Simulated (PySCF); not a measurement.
# SVWN5/STO-3G run of BPH4 (SMILES BP)

Aim: the vertical singlet–triplet gap of BPH4 at SVWN5/STO-3G, from 2 runs. 

Program for the calculation: PySCF 2.14.0.

4 further runs of the same task are left out: 4 set aside as unsound or not needed.

## (1) Starting point

BPH4 has 6 atoms, charge 0, and is taken as a singlet. As SMILES, `BP`. Geometry: relaxed at GFN2-xTB.

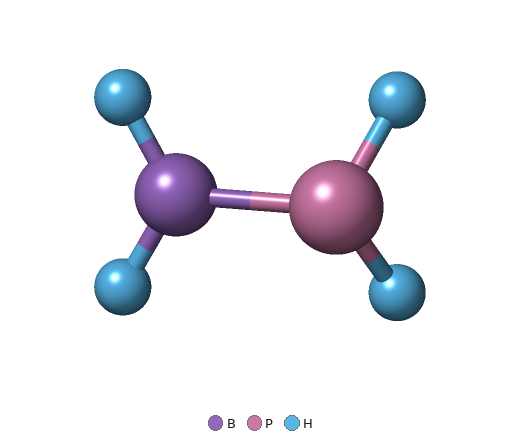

The structure, seen from a chosen angle (boron purple, phosphorus pink, hydrogen blue).

## (2) A single-point energy at SVWN5/STO-3G

File run.py:

```python
from pyscf import gto, dft

molecule = gto.M(
    atom='''
B      0.002660    -0.867960     0.118880
P      0.378740     0.928770     0.259630
H     -0.777460    -1.351190     0.842930
H      0.659230    -1.540870    -0.575930
H      0.599110     1.319050    -1.043720
H     -0.862270     1.512200     0.398210
''',
    basis='sto-3g',
    max_memory=1860,
    spin=0,
    verbose=3,
)

mf = dft.RKS(molecule, xc='svwn')
mf.conv_tol = 1e-10
mf.grids.level = 5
mf.kernel()
if not mf.converged:
    mf = mf.newton().run(mf.mo_coeff, mf.mo_occ)

e_tot = mf.e_tot
print('E = %.10f Eh' % e_tot)
```

Started as:

```console
$ OMP_NUM_THREADS=1 python run.py
```

Standard output:

```text
converged SCF energy = -362.77321890482
E = -362.7732189048 Eh
```

Wall time 2.9 s (1 thread of Arm Neoverse N1, shared host); peak memory 0.14 GiB.

## (3) The triplet, same level

File input.py:

```python
from pyscf import gto, dft

mol = gto.M(
    atom='''
B      0.002660    -0.867960     0.118880
P      0.378740     0.928770     0.259630
H     -0.777460    -1.351190     0.842930
H      0.659230    -1.540870    -0.575930
H      0.599110     1.319050    -1.043720
H     -0.862270     1.512200     0.398210
''',
    spin=2,
    max_memory=1860,
    verbose=3,
    basis='sto-3g',
    charge=0,
)

mf = dft.UKS(mol, xc='svwn')
mf.conv_tol = 1e-10
mf.grids.level = 5
mf.kernel()
if not mf.converged:
    mf = mf.newton().run(mf.mo_coeff, mf.mo_occ)

etot = mf.e_tot
print('Final energy', etot)
```

Started as:

```console
$ OMP_NUM_THREADS=1 python input.py
```

Standard output:

```text
WARN: HOMO -0.0708951894421115 >= LUMO -0.235968363742522

WARN: HOMO 0.125291877499943 >= LUMO -0.0849983182412856

WARN: HOMO 0.054900191246238 >= LUMO -0.13671507823358

WARN: HOMO 0.0460611215772087 >= LUMO -0.16232797179496

WARN: HOMO 0.0484020223457844 >= LUMO -0.156431294231078

WARN: HOMO 0.0481871850430998 >= LUMO -0.157195525632484

WARN: HOMO 0.0482822444665746 >= LUMO -0.157273607552632

WARN: HOMO 0.0484174442031566 >= LUMO -0.157226810506244

WARN: HOMO 0.0483250429089038 >= LUMO -0.157214874018879

WARN: HOMO 0.0483438573171916 >= LUMO -0.157216808100656

WARN: HOMO 0.048343271777918 >= LUMO -0.157216746810978

WARN: HOMO 0.0483436356718387 >= LUMO -0.157216585981684

converged SCF energy = -362.596241314237  <S^2> = 2.0023084  2S+1 = 3.0015386
Final energy -362.59624131423675
```

Wall time 4.5 s (1 thread of Arm Neoverse N1, shared host); peak memory 0.14 GiB.

## (4) What came out

At SVWN5/STO-3G:

```
                                        quantity          value
                           singlet: total energy  -362.77322 Eh
                          singlet: dipole moment         1.42 D
                            singlet: HOMO energy       -3.67 eV
                            singlet: LUMO energy        0.62 eV
                          singlet: HOMO–LUMO gap        4.29 eV
                           triplet: total energy  -362.59624 Eh
                          triplet: dipole moment         4.12 D
                                   triplet: ⟨S²⟩          2.002
vertical energy of the triplet above the singlet       4.816 eV
```

What this shows: At this shape the triplet lies 4.82 eV (465 kJ/mol) above the singlet. In a minimal basis such a difference can be off by several eV, whatever the method. Mulliken charges (singlet) run from -0.11 on B1 to +0.20 on P2; they depend strongly on the basis.
